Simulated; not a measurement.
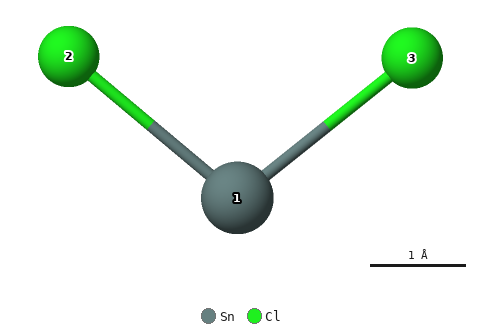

**Figure 1.** The input geometry (ball-and-stick view, seen on its broad side; atoms are numbered from 1 in the order of the input). Sticks mark near contacts. Bond lengths as drawn: Cl–Sn 2.32 to 2.36 Å.

## Geometry relaxation of SnCl2

System: SnCl2, SMILES [Cl][Sn][Cl].
Method: B3LYP/def2-SV(P), RKS, core potentials def2-SV(P).

The atoms were displaced at random from an optimised geometry. Figures and captions count atoms from 1; the log counts them from 0 in places.

## Input
```yaml
crystal:
  periodic: [false, false, false]
  atoms:
    - {symbol: Sn, position_ang: [0.058110, -0.088440, -1.009888]}
    - {symbol: Cl, position_ang: [1.818309, -0.030328, 0.501510]}
    - {symbol: Cl, position_ang: [-1.795984, 0.046474, 0.444505]}
basis:
  gaussian: {orbitals: def2-SVP.json}
hamiltonian: {xc: {name: B3LYP}}
relax: {}
```

Machine: 1 thread of Intel Xeon (Granite Rapids), 192 GiB of memory available, shared host.

Launch command:
```bash
dft run in.yaml --threads 1 --pin off --max-ram 2610MiB --events-out events.jsonl --progress --plain --runs-dir runs
```

## Log
```
The last accepted step is kept in runs//last_step.txt (removed where the run ends without a failure and the disk answers)
Functional definition: B3LYP
  name "B3LYP"
  parameter a0 = 0.2
  parameter ax = 0.72
  parameter ac = 0.81
  exchange = (1 - a0 - ax)*slater_x + ax*b88_x + a0*exact_x
  correlation = (1 - ac)*vwn_rpa_c + ac*lyp_c
713 factors; integrals over basis functions are off by at most 3.1e-4 eV
mean field evaluation 1: about -30873.1758 eV, gradient 2.0e1 eV
mean field evaluation 2: about -30870.7196 eV, gradient 3.5e1 eV
mean field evaluation 4: about -30874.4779 eV, gradient 7.7e-1 eV
mean field evaluation 8: about -30874.4835 eV, gradient 8.9e-3 eV
mean field -30874.48347197 eV, -1134.6163401183 hartree, gradient 1.2e-5 eV, S^2 0.000000; 0 other end points of the search recorded, 0 dependent functions left out
the calculation of the forces begins
reference -30874.48366779 eV, -1134.6163473144 hartree; 28, 28 occupied and 34, 34 virtual orbitals, 713 factors
relax step   1: F+E_penalty+E_count = -30874.48347197 eV  Δ(F+E_penalty+E_count) = +0.000e0 eV  max|allowed force component| = 1.354e0 eV/Å  Δτ_max = 0.0000 Å  (25 SCF iters, accepted)
these checks for a lower state are left out or cut short: starts, cluster_reference, orbital_swaps, neighbouring_geometries, increment
713 factors; integrals over basis functions are off by at most 3.4e-4 eV
mean field evaluation 16: about -30874.5166 eV, gradient 8.0e0 eV
mean field -30874.55056568 eV, -1134.6188057666 hartree, gradient 9.9e-6 eV, S^2 0.000000; 0 other end points of the search recorded, 0 dependent functions left out
the calculation of the forces begins
reference -30874.55076396 eV, -1134.6188130534 hartree; 28, 28 occupied and 34, 34 virtual orbitals, 713 factors
relax step   2: F+E_penalty+E_count = -30874.55056568 eV  Δ(F+E_penalty+E_count) = -6.709e-2 eV  max|allowed force component| = 3.352e-1 eV/Å  Δτ_max = 0.0599 Å  (27 SCF iters, accepted)
these checks for a lower state are left out or cut short: starts, cluster_reference, orbital_swaps, neighbouring_geometries, increment
713 factors; integrals over basis functions are off by at most 3.3e-4 eV
mean field -30874.55524498 eV, -1134.6189777280 hartree, gradient 1.7e-5 eV, S^2 0.000000; 0 other end points of the search recorded, 0 dependent functions left out
the calculation of the forces begins
reference -30874.55544282 eV, -1134.6189849984 hartree; 28, 28 occupied and 34, 34 virtual orbitals, 713 factors
relax step   3: F+E_penalty+E_count = -30874.55524498 eV  Δ(F+E_penalty+E_count) = -4.679e-3 eV  max|allowed force component| = 1.702e-2 eV/Å  Δτ_max = 0.0208 Å  (27 SCF iters, accepted)
these checks for a lower state are left out or cut short: starts, cluster_reference, orbital_swaps, neighbouring_geometries, increment
713 factors; integrals over basis functions are off by at most 3.3e-4 eV
mean field evaluation 32: about -30874.5544 eV, gradient 1.2e-1 eV
mean field -30874.55527846 eV, -1134.6189789581 hartree, gradient 8.2e-5 eV, S^2 0.000000; 0 other end points of the search recorded, 0 dependent functions left out
the calculation of the forces begins
reference -30874.55547629 eV, -1134.6189862284 hartree; 28, 28 occupied and 34, 34 virtual orbitals, 713 factors
relax step   4: F+E_penalty+E_count = -30874.55527846 eV  Δ(F+E_penalty+E_count) = -3.347e-5 eV  max|allowed force component| = 1.680e-3 eV/Å  Δτ_max = 0.0027 Å  (19 SCF iters, accepted)
```

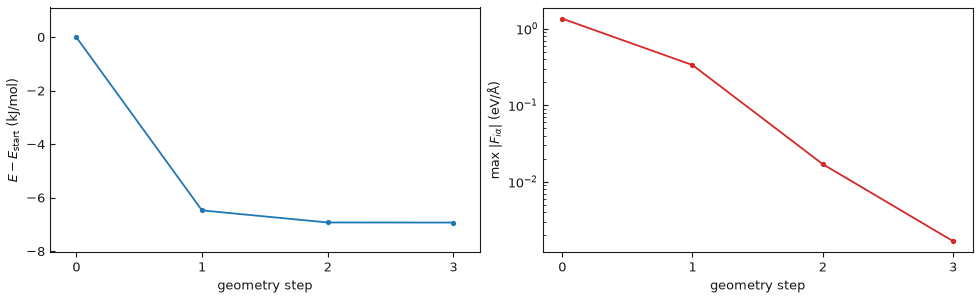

**Figure 2.** Progress of the relaxation, step by step (the first geometry is step 0 here and step 1 in the log).

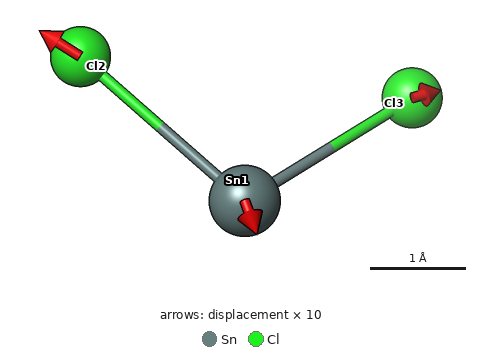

**Figure 3.** The starting structure with the displacements as red arrows, magnified 10 times (ball-and-stick view, seen at a tilt). The two geometries are laid on each other by the best rigid fit. Over 3 geometry steps the energy falls by 6.93 kJ/mol. The largest force component goes from 1.4 to 0.0017 eV/Å. Cl2 moves most after the best rigid fit: 0.053 Å. By element the largest moves are Cl 0.053 Å, Sn 0.042 Å. Among the contacts that change: Sn1–Cl2 2.321 → 2.409 Å, Sn1–Cl3 2.360 → 2.409 Å. (Atoms are counted from 1 in the order of the input.)

```
713 factors; integrals over basis functions are off by at most 3.3e-4 eV
mean field -30874.55527846 eV, -1134.6189789581 hartree, gradient 8.2e-5 eV, S^2 0.000000; 1 other end points of the search recorded, 0 dependent functions left out
the calculation of the forces begins
reference -30874.55547629 eV, -1134.6189862284 hartree; 28, 28 occupied and 34, 34 virtual orbitals, 713 factors
Total energy: -30874.55547629 eV, -1134.6189862284 hartree
Atom 0 at     0.045115    -0.090733    -1.049994 Å, force    -0.001680     0.000015    -0.000351 eV/Å
Atom 1 at     1.863834    -0.029619     0.528267 Å, force     0.000309     0.000049     0.000870 eV/Å
Atom 2 at    -1.828514     0.048058     0.457854 Å, force     0.001371    -0.000064    -0.000520 eV/Å
Dipole moment:     0.012166    -0.043687    -0.674382 e Å
```

## Trajectory as extended XYZ (Å, eV, eV/Å), 4 frames, from step=1 to step=4
```
3
Properties=species:S:1:pos:R:3:forces:R:3 step=1 energy=-30874.48347
Sn    0.0581   -0.0884   -1.0099   -0.4282  -0.0777  -1.3544
Cl    1.8183   -0.0303    0.5015    0.9601   0.0354   0.8822
Cl   -1.7960    0.0465    0.4445   -0.5319   0.0422   0.4722
3
Properties=species:S:1:pos:R:3:forces:R:3 step=2 energy=-30874.55057
Sn    0.0458   -0.0919   -1.0684   -0.0167   0.0220   0.3352
Cl    1.8636   -0.0290    0.5373   -0.1418  -0.0075  -0.1659
Cl   -1.8290    0.0487    0.4673    0.1585  -0.0144  -0.1693
3
Properties=species:S:1:pos:R:3:forces:R:3 step=3 energy=-30874.55524
Sn    0.0454   -0.0906   -1.0477   -0.0105  -0.0009  -0.0170
Cl    1.8660   -0.0297    0.5270    0.0058   0.0007   0.0130
Cl   -1.8310    0.0480    0.4568    0.0047   0.0002   0.0040
3
Properties=species:S:1:pos:R:3:forces:R:3 step=4 energy=-30874.55528
Sn    0.0451   -0.0907   -1.0500   -0.0017   0.0000  -0.0004
Cl    1.8638   -0.0296    0.5283    0.0003   0.0000   0.0009
Cl   -1.8285    0.0481    0.4579    0.0014  -0.0001  -0.0005
```

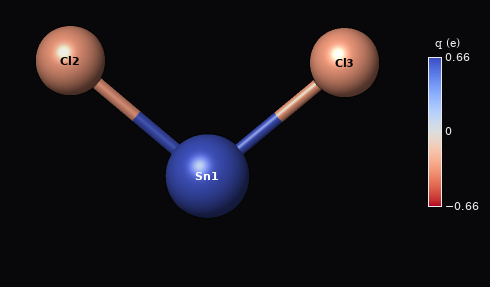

**Figure 4.** Mulliken charges, as the colour of each atom (ball-and-stick view, seen on its broad side; atoms are numbered from 1 in the order of the input). By element: Sn +0.63 and Cl −0.32 e.

## Results in brief

| quantity | value |
| --- | --- |
| outcome | converged |
| total energy | −1134.618986 hartree |
| basis functions | 62 |
| largest force | 0.002 eV/Å |
| SCF solution under orbital rotations | stable |
| dipole moment | 3.25 D |
| wall time | 6.3 s |
| peak memory | 0.14 GiB |
